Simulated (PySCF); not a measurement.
# Run report: Ar⁷⁺, atomic calculation

- system: Ar⁷⁺, configuration 1s2 2s2 2p6 3s1, multiplicity 2.
- method: unrestricted TPSS, Sapporo-DZP-2012, spin-free X2C-1e, Gaussian nucleus (PySCF)

Input:
```python
from pyscf import gto, scf, dft, mp, cc
import basis_set_exchange as bse
mol = gto.M(atom="Ar 0 0 0", charge=7, spin=1, symmetry="D2h",
            basis=gto.basis.parse(bse.get_basis("Sapporo-DZP-2012", elements=["Ar"], fmt="nwchem", header=False)),
            nucmod="G")
mf = dft.UKS(mol, xc="TPSS").sfx2c1e()
mf.irrep_nelec = {'Ag': (3, 2), 'B1u': (1, 1), 'B2u': (1, 1), 'B3u': (1, 1)}
mf.kernel()
```

The script is an equivalent of what the driver set up; the driver started from orbitals of its own, so the log can be shorter than this script's would be, and it computed the properties (radii, ⟨L²⟩, response) afterwards. It held the occupations shell by shell, which the script's counts by irreducible representation don't always enforce.

Hardware: 1 thread of Intel Xeon @ 2.90GHz, 54 GiB of memory available, shared host.

The run was one of a batch that the task file lists, launched with:
```bash
OMP_NUM_THREADS=1 python <driver script> TASK.json OUT
```

Log (extracts):
```
damping factor = 0
level_shift factor = 0
DIIS = <class 'pyscf.scf.diis.CDIIS'>
diis_start_cycle = 1
diis_space = 10
diis_damp = 0
SCF conv_tol = 1e-09
SCF conv_tol_grad = None
number electrons alpha = 6  beta = 5
XC functionals = TPSS
    J. Tao, J. P. Perdew, V. N. Staroverov, and G. E. Scuseria.,  Phys. Rev. Lett. 91, 146401 (2003)
    J. P. Perdew, J. Tao, V. N. Staroverov, and G. E. Scuseria.,  J. Chem. Phys. 120, 6898 (2004)
    J. Tao, J. P. Perdew, V. N. Staroverov, and G. E. Scuseria.,  Phys. Rev. Lett. 91, 146401 (2003)
    J. P. Perdew, J. Tao, V. N. Staroverov, and G. E. Scuseria.,  J. Chem. Phys. 120, 6898 (2004)
cycle= 1 E= -513.167759226282  delta_E= -0.00265  |g|= 0.00261  |ddm|= 0.0395
cycle= 2 E= -513.167759829882  delta_E= -6.04e-07  |g|= 6.28e-05  |ddm|= 0.00134
cycle= 3 E= -513.167759830184  delta_E= -3.02e-10  |g|= 6.67e-06  |ddm|= 1.29e-05
converged SCF energy = -513.167759830184  <S^2> = 0.75001013  2S+1 = 2.0000101
```

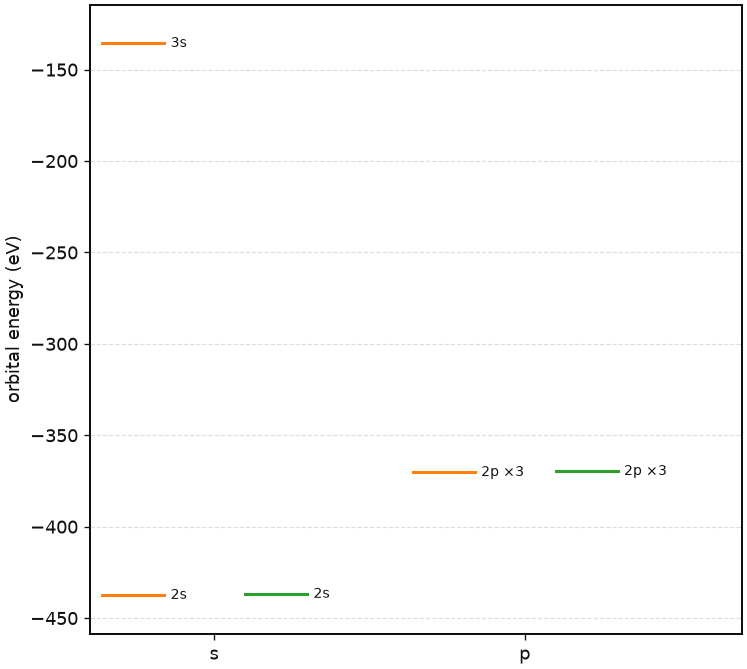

Fig. 1: Orbital energies of the mean field, from the top down to −437.6 eV, by angular momentum, α spin at the left of each column and β at the right; ×n counts the orbitals under one label. The highest filled orbital is 3s α at −135.7 eV, the lowest empty one s β at −130.9 eV.

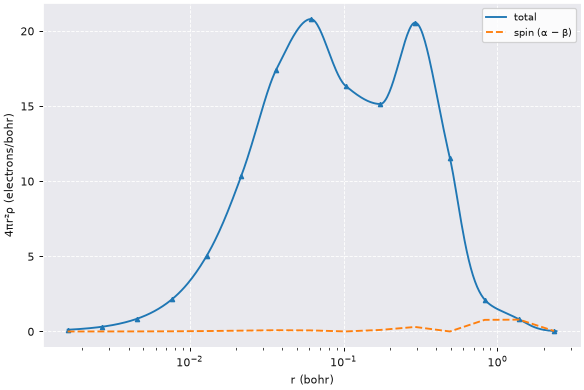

Fig. 2: Spherically averaged radial density 4πr²ρ of the mean field and its spin part; markers are the stored points, which are sparse, and the line is a monotone interpolation between them. The largest stored value is 20.8 electrons/bohr at r = 0.061 bohr. Root-mean-square radii of the shells: 1s 0.0996, 2p 0.413, 2s 0.446, 3s 1.25 bohr.

What the run reported:

```tsv
quantity	value
outcome	converged
total energy	−513.167760 hartree
⟨S²⟩	0.750
SCF iterations	3
```

What is odd here:

One thing in this input was made odd on purpose: basis of the neutral atom used for a highly charged ion. The program ran to the end. Its numbers are those of this setting; this run alone doesn't show how far the oddity moves them.

The PySCF run behind this needed 0.17 s (wall time) on one thread of Intel Xeon Platinum 8375C. The machine was shared with other jobs, which can slow a run. Work shared with other runs, such as the integrals, isn't counted.
